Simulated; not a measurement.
**GeH₅O₂P···HCl: density, localisation and related maps**

The calculation's input:

```
crystal:
  periodic: [false, false, false]
  atoms:
    - { symbol: Ge, position_ang: [0.349709, 0.436855, -0.140783] }
    - { symbol: Cl, position_ang: [0.128483, -0.12836, 3.245736] }
    - { symbol: O, position_ang: [1.572855, -0.224202, -1.232293] }
    - { symbol: H, position_ang: [1.430221, -1.091478, -1.577905] }
    - { symbol: O, position_ang: [-0.862379, 1.318618, -1.074577] }
    - { symbol: H, position_ang: [-1.418801, 0.829562, -1.660466] }
    - { symbol: H, position_ang: [-0.3309, -0.747766, 0.5254] }
    - { symbol: P, position_ang: [1.331688, 2.121958, 1.048902] }
    - { symbol: H, position_ang: [2.570789, 1.4787, 1.247689] }
    - { symbol: H, position_ang: [1.707972, 2.850444, -0.096493] }
    - { symbol: H, position_ang: [0.250463, 1.18797, 3.24949] }
basis:
  gaussian: { orbitals: def2-SVP }
hamiltonian:
  xc: hf
relax:
  f_tol: 0.03
  max_steps: 50
output:
  orbitals: {}
```

Launched as:

```sh
dft run input.yaml --threads 4 --pin off --max-ram 5120MiB --backend cpu --events-out ev --progress --plain --runs-dir out
```

The fields are those of the run's last geometry, not of the input's.

Method: RHF/def2-SVP.

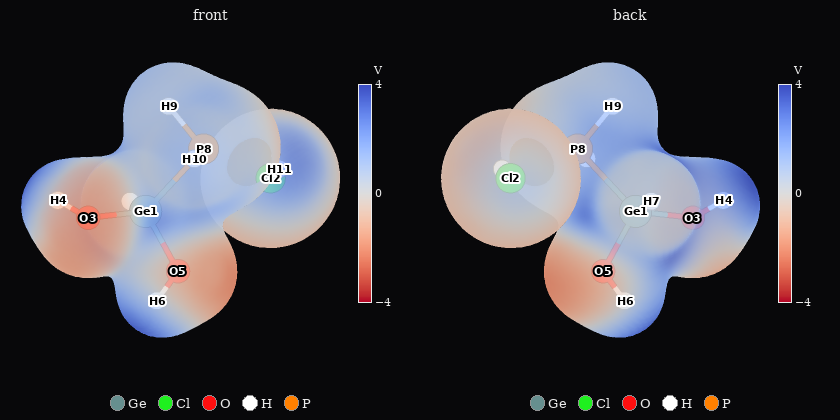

Figure 1. The molecular electrostatic potential painted on the density surface at 0.004 e/bohr³, seen from the front and from behind; red is negative and blue positive.

Q: Describe the electrostatic potential map.

A: The most negative region (about −2.0 V) lies over O5, the most positive (about +3.4 V) over H4. Cl2 shows a σ-hole: about +0.4 V at the tip opposite its bond, against about −0.7 V on its flanks. O5 is a likely acceptor of a hydrogen bond.

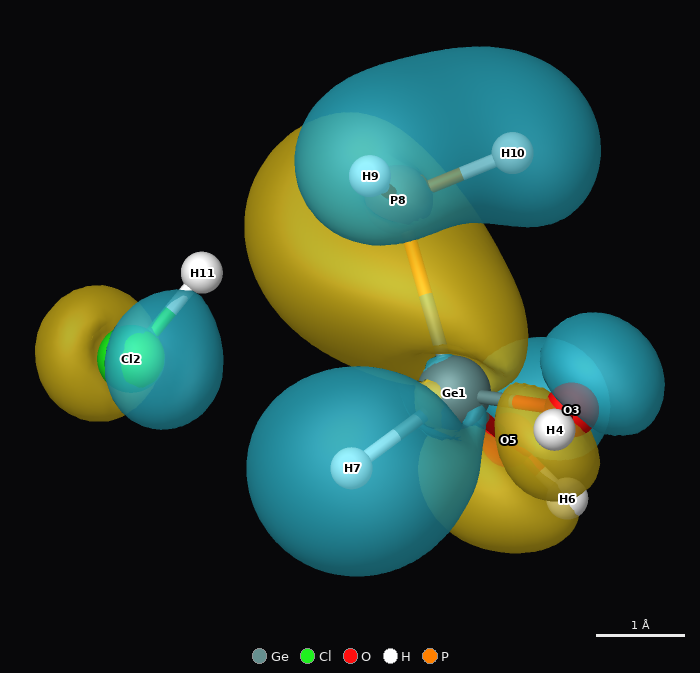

Figure 2. The HOMO−1 at ±0.06 Å⁻³ᐟ² (yellow and cyan are the two phases), seen at an oblique angle.

Q: What is the character of this orbital?

A: It lies mainly on P8 (about 40 %), Ge1 (about 15 %), H7 (about 15 %), O5 (about 10 %) and H10 (about 5 %). Its energy is −12.01 eV.

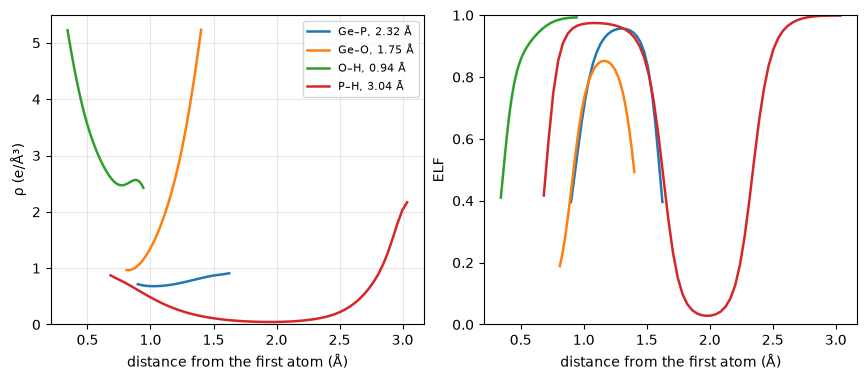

Figure 3. Total electron density and electron localisation function along straight lines between neighbouring atoms. The curves leave out the atomic cores.

Q: What can be read from the curves?

A: Ge–P (2.32 Å): ρ at the midpoint is about 0.7 e/Å³; the ELF peaks at about 0.95 between the atoms: localised, covalent bonding.
Ge–O (1.75 Å): ρ at the midpoint is about 1 e/Å³; the ELF peaks at about 0.85 in the valence shell of O, 0.6 Å from its nucleus, and is about 0.35 at the midpoint.
O–H (0.94 Å): ρ at the midpoint is about 3.8 e/Å³; the ELF climbs to about 1 towards the hydrogen, as it does in any bond to H (a covalent bond by its length).
P8···H11 (3.04 Å): the density falls to about 0.04 e/Å³ on the way; the ELF dips to about 0 between them: a non-bonded, intermolecular contact.

The run behind this (11 atoms in its input) took 53 s on 4 threads of AMD EPYC 7B13 (Zen 3), with a peak memory of 0.34 GiB. The host was shared, so the time is rough. The program was a development build.
